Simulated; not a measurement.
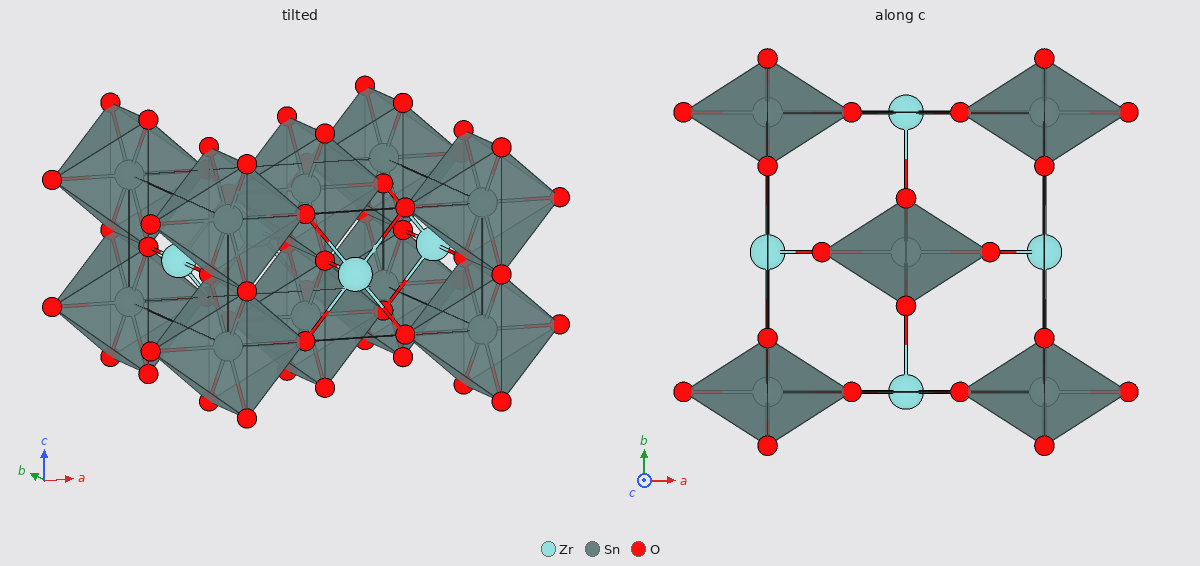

Crystal structure, polyhedral style, seen slightly off an axis and along the c axis. The frame is the conventional unit cell; atoms at its boundary are shown with their periodic copies. Some neighbours outside the box are added.

ZrSnO$_{4}$, space group Cmmm (No. 65), a = 6.799 Å, b = 6.866 Å, c = 3.218 Å, α = 90.00°, β = 90.00°, γ = 90.00°. The initial geometry was a structure type filled with these elements by a generator (whether the compound takes this form wasn't checked). Earlier steps of the study, as a rule a relaxation of our own, may have changed the cell and positions, so they can lie some per cent off the listed ones. A calculation with the program used it as input.

This one geometry was computed with an electronic-structure code (DFT, plane waves, PAW) at five levels of theory: r2SCAN, PBE0, HSE06, PBE and PBE with spin-orbit coupling. It was relaxed beforehand with r2SCAN.

Q: Which level gives the highest pressure at this volume, and what does that say about its equilibrium volume?

A: Highest: PBE (5.3 GPa) and PBE with spin-orbit coupling (5.3 GPa), which points to the largest equilibrium volume. Lowest, with the smallest volume: PBE0 (-1.8 GPa) and HSE06 (-1.8 GPa). Levels within 0.5 GPa of each other can't be told apart.

Q: How does the band gap change with the level of theory?

A: PBE: a gap of 2.24 eV, direct; PBE with spin-orbit coupling: a gap of 2.25 eV, direct; r2SCAN: a gap of 2.84 eV, direct; HSE06: a gap of 3.89 eV, direct; PBE0: a gap of 4.64 eV, direct.

Q: Collect the results in a table.

A:
| level | cutoff (eV) | k-mesh of the run's cell | gap (eV) | pressure (GPa) |
| --- | --- | --- | --- | --- |
| r2SCAN | 500 | 6×6×8 | 2.84 | 0.0 |
| PBE0 | 420 | 4×4×4 | 4.64 | -1.8 |
| HSE06 | 420 | 4×4×4 | 3.89 | -1.8 |
| PBE | 420 | 6×6×8 | 2.24 | 5.3 |
| PBE with spin-orbit coupling | 420 | 6×6×8 | 2.25 | 5.3 |

Gaps are taken on the k-mesh, the band path or extra points of each run.

Time and hardware: 5 timed runs behind this (inputs of 6 atoms) took 5.3 to 56 s of wall time each (median 23 s), on 2 threads of AMD EPYC 7R13 (Zen 3), plus one NVIDIA H100 GPU for 3 of the runs. Among them: PBE band structure, 5.3 s on 2 threads; r2SCAN single point, 7.3 s on 2 threads; PBE0 single point, 40 s on one NVIDIA H100 GPU, with 2 threads; HSE06 single point, 56 s on one NVIDIA H100 GPU, with 2 threads. The times give a sense of scale, and aren't a controlled comparison. The hosts were shared, so the times are rough. The program was a development build.
